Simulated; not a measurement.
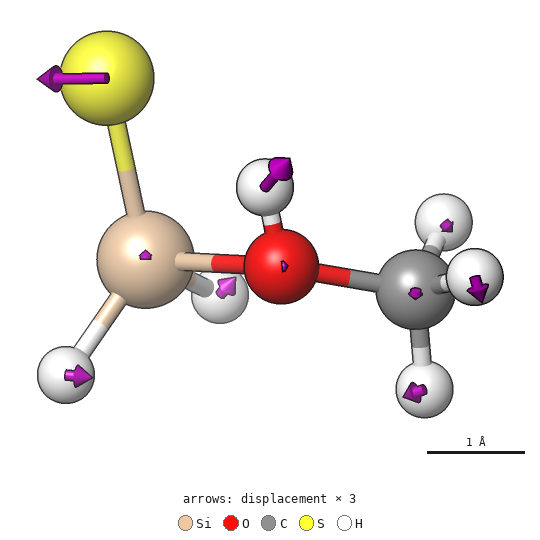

A relaxation of CH6OSSi (started from a transition state, displaced along its imaginary mode). The starting structure is drawn; purple arrows show the displacements, magnified 3 times. The two geometries are superimposed by the best rigid fit.

Style: ball-and-stick. Shown at a tilt.

Level of theory: RKS PBE0-D4/def2-TZVP.

The input:
```yaml
crystal:
  periodic: [false, false, false]
  atoms:
    - {symbol: Si, position_ang: [-1.337086, 0.658819, 0.394852]}
    - {symbol: O, position_ang: [0.503461, 0.215603, 0.438050]}
    - {symbol: C, position_ang: [1.067425, -0.862528, -0.361379]}
    - {symbol: S, position_ang: [-0.879601, 2.487256, -0.242247]}
    - {symbol: H, position_ang: [0.651286, 0.988850, 0.113670]}
    - {symbol: H, position_ang: [-1.837453, -0.437184, -0.497754]}
    - {symbol: H, position_ang: [-1.773164, 0.324552, 1.781571]}
    - {symbol: H, position_ang: [2.146115, -0.825094, -0.249070]}
    - {symbol: H, position_ang: [0.769562, -0.738208, -1.400295]}
    - {symbol: H, position_ang: [0.689554, -1.811967, 0.022402]}
basis:
  gaussian: {orbitals: def2-TZVP}
hamiltonian: {xc: pbe0, dispersion: d4}
relax: {f_tol: 0.005, max_steps: 200}
```

What did the optimiser do to the structure, and how much energy did it gain?

After 12 geometry steps the energy has fallen by 0.700 eV. The largest force component goes from 9.7 to 0.002 eV/Å. S4 moves most after the best rigid fit: 0.29 Å. By element the largest moves are S 0.29 Å, H 0.21 Å, C 0.04 Å, Si 0.04 Å, O 0.03 Å. Near-neighbour distances that change, for instance: O2–H5 0.851 → 0.981 Å, Si1–O2 1.894 → 1.913 Å, O2–C3 1.456 → 1.441 Å, Si1–S4 1.990 → 1.980 Å. Bond angles that change, for instance: O2–Si1–S4 89.9° → 99.2°, Si1–O2–H5 87.0° → 95.3°, O2–Si1–H7 102.2° → 98.2°.

Run time: the PBE0-D4/def2-TZVP run behind this (10 atoms in its input) needed 37 s on 4 threads (processor not recorded). The program was a development build.
